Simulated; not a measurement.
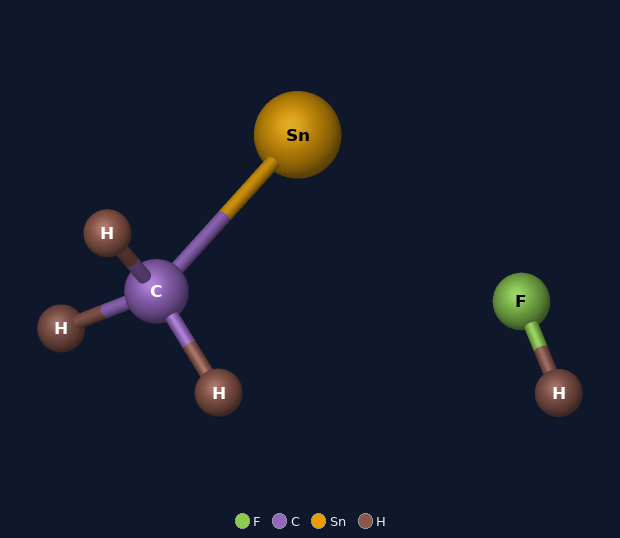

The species has charge +1 and is a spin singlet. The geometry was computed by an optimisation with PBE0-D4/def2-TZVP. No frequency run is at hand to confirm it as a minimum. Method: RKS B3LYP-D4/def2-TZVPP, core potentials on Sn.

> Give the dispersion correction at this level.

−14.6 kJ/mol.

The B3LYP-D4/def2-TZVPP run behind this (7 atoms in its input) took 2.9 s (wall time) on 2 threads of Arm Neoverse V1. The host was shared with other jobs. The program was a development build.
